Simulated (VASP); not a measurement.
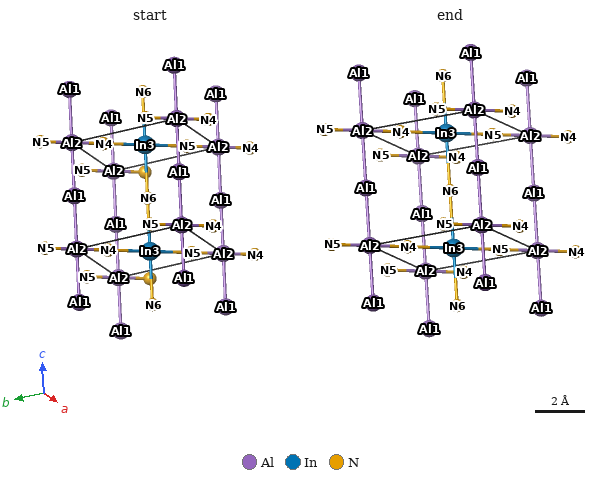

The structure of a crystal of Al2InN3 (a generated structure, set up in C2/m) before (left) and after (right) a relaxation, at one scale.

A ball-and-stick model of the cell of the calculation, seen from a free direction.

The run lets cell and atoms move.

Method: VASP, Kohn-Sham DFT of a periodic cell, PBE, VASP PAW PBE potentials, recommended.

Input file:
```
PREC     = Normal         # precision mode
ENCUT    = 520            # plane-wave cutoff, eV
EDIFF    = 1E-4           # SCF threshold, eV
ISMEAR   = 0              # smearing method
SIGMA    = 0.15           # smearing width, eV
LREAL    = F              # projectors in reciprocal space
LASPH    = T              # aspherical terms in the spheres
NELM     = 60             # most SCF steps
ALGO     = Fast           # electronic algorithm
ISIF     = 3              # what is computed and relaxed
LWAVE    = F              # write WAVECAR
LCHARG   = F              # write CHGCAR
GGA      = PE             # functional
IBRION   = 2              # ionic algorithm
NSW      = 24             # ionic steps
EDIFFG   = -0.08          # ionic threshold
```

Launched with:
```bash
cat potpaw_PBE.64/Al/POTCAR potpaw_PBE.64/In_d/POTCAR potpaw_PBE.64/N/POTCAR > POTCAR
mpirun -np 1 vasp_std > vasp.out
```

What changed between the two?

The relaxation stopped without meeting its thresholds, so the last structure isn't shown to be converged. After 23 geometry steps the energy has fallen by 4.745 eV per cell of the calculation. Largest force component: 14 eV/Å at the start, 0.1 eV/Å at the end. Pressure: 41.81 GPa at the start and −0.46 GPa at the end. The largest moves relative to the cell, 0.085 Å, are those of N4 and N5. N5 goes along [−1 1 0]. Al and In stay in place. The volume changes by +11.2 %, with a = b 4.612 → 4.746 Å (+2.9 %), c 4.440 → 4.830 Å (+8.8 %), α 97.0° → 94.6°, β 97.0° → 94.6°, γ 92.1° → 106.7°. Some distances before and after: Al2–N4 1.427 → 1.720 Å, Al1–Al2 2.220 → 2.415 Å, In3–N6 2.220 → 2.415 Å, In3–N4 1.895 → 2.087 Å. The space group stays C2/m (No. 12). At step 1 the optimiser overshot: the energy rose above the start, and later steps came back. The volume changes by over a tenth within one run on a fixed set of plane waves, so the end point should be relaxed again from the new cell. It ran on 1 thread of Intel(R) Xeon(R) Platinum 8488C (Sapphire Rapids), on a shared host.

Limits of the set-up: layers or molecules are held without a dispersion correction, so their spacing is unreliable.

The PBE cell relaxation behind this (6 atoms in its input) lasted 4 min of wall time on one MPI rank of Intel Xeon Platinum 8488C (Sapphire Rapids). The machine was shared with other jobs, which can slow a run.
